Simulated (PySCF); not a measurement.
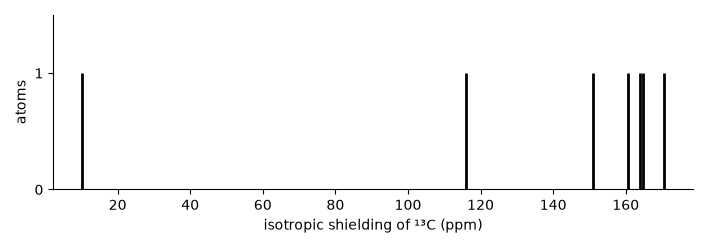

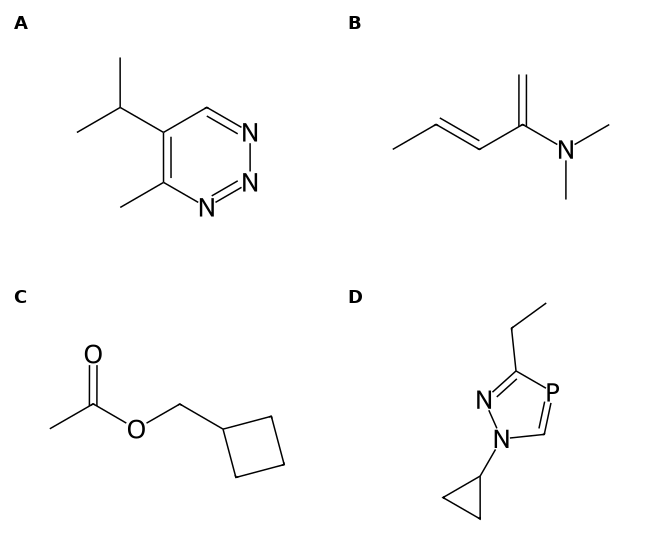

The sticks are computed shieldings of one of the molecules, for one fixed geometry (GFN2-xTB) with near-equal lines merged to their mean. Low shielding means a high chemical shift. Method: GIAO PBE0/pcSseg-1 NMR shielding, non-relativistic, gas phase (PySCF 2.14.0).

> Match the spectrum to a structure.

C, `CC(=O)OCC1CCC1`. Its 7 C atoms give lines at 10.2, 115.9, 151.0, 160.5, 163.9, 164.6, 170.4 ppm.

The geometry is semi-empirical. Around P such bond lengths and angles can be off by a tenth of an ångström or more and by several degrees, and values that hang on the shape move with them.

Run times: 4 timed runs behind this (PBE0/pcSseg-1 NMR shielding; inputs of 21 atoms) needed 27 to 57 s of wall time each, on one thread of Arm Neoverse V2. The hosts were shared with other jobs, which can slow a run.
